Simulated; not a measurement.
## Electronic structure of C$_{2}$H$_{6}$OSi (SMILES C=C[SiH2]O) in real space

```xyz
10

C     0.3883    1.3317   -0.8383
C     0.2881    0.7571    0.3376
Si   -0.5465   -0.8441    0.6893
O    -0.3005   -1.8706   -0.5886
H    -0.1194    0.9531   -1.7601
H     0.8427    2.3497   -0.9576
H     0.7866    1.2221    1.2063
H     0.1939   -1.4496    1.8604
H    -1.9423   -0.6250    1.0531
H     0.4923   -1.8758   -0.9992
```

Theory: SCF PBE, Gaussian basis.

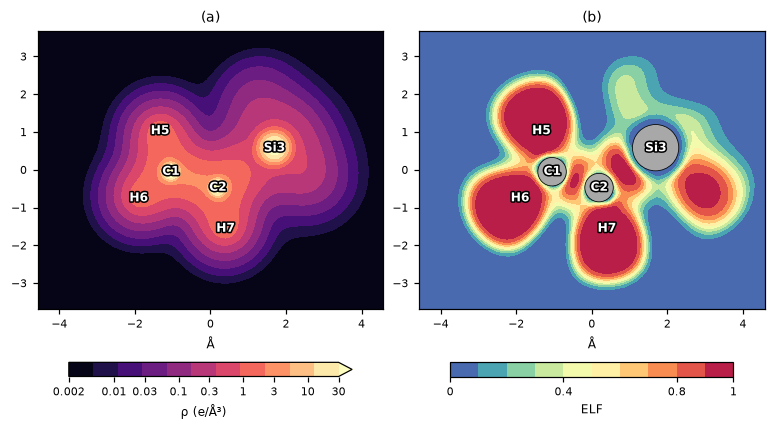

Figure 1. (a) electron density; (b) ELF on the plane of atoms C2, C1 and H5. Grey discs cover the atomic cores in the ELF map.

**Interpret the plot.**

- The plane passes through C, Si and H nuclei.
- C–C (1.31 Å): ρ is about 2.3 e/Å³ halfway; the ELF peaks at about 0.95 between the atoms; a multiple bond.
- C–Si (1.84 Å): the density is about 1 e/Å³ at the midpoint; the ELF peaks at about 0.95 between the atoms; a shared electron pair.
- C–H (1.10 Å): ρ at the midpoint is about 1.9 e/Å³; the ELF climbs to about 1 towards the hydrogen, as it does in any bond to H: an ordinary covalent bond to hydrogen.

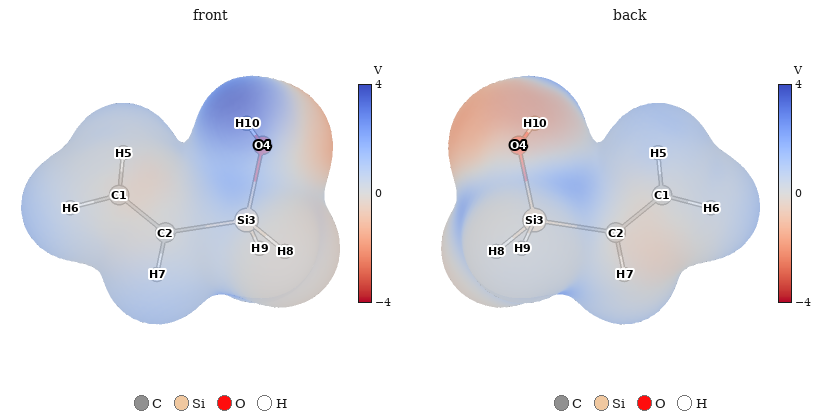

Figure 2. The molecular electrostatic potential painted on the density surface at 0.004 e/bohr³, seen from the front and from behind; red is negative and blue positive.

**Where is the surface potential most negative and most positive?**

The most negative region (about −1.6 V) lies over O4, the most positive (about +3.0 V) over H10. O4 is a likely acceptor of a hydrogen bond.

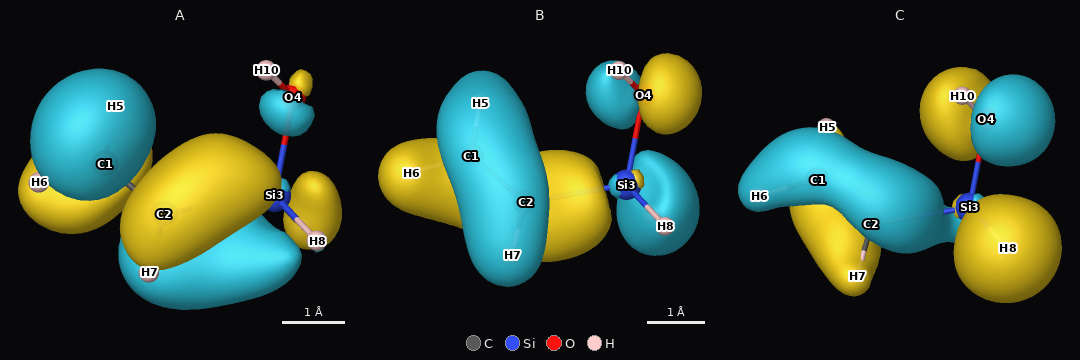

Figure 3. Three frontier orbitals at ±0.1 Å⁻³ᐟ² (yellow and cyan are the two phases), in no order.

**Which picture is the HOMO−1, the HOMO and the LUMO?**

B is the HOMO−1 (−7.11 eV). By Hirshfeld shares it lies mainly on C2 (about 35 %), C1 (about 25 %), Si3 (about 10 %), O4 (about 10 %) and H9 (about 5 %). C is the HOMO (−6.54 eV). It lies mainly on O4 (about 30 %), C2 (about 15 %), H8 (about 15 %), C1 (about 15 %) and Si3 (about 15 %). A is the LUMO (−1.38 eV). Its weight (Hirshfeld) is mainly on C1 (about 35 %), C2 (about 30 %) and Si3 (about 15 %); π-antibonding (π*) across C1–C2.

**What is the HOMO–LUMO gap?**

5.16 eV between the orbital energies.

Run time: the run behind this (10 atoms in its input) needed 1.9 s (wall time) on one thread of Arm Neoverse V1. The host was shared, and the program was a development build.
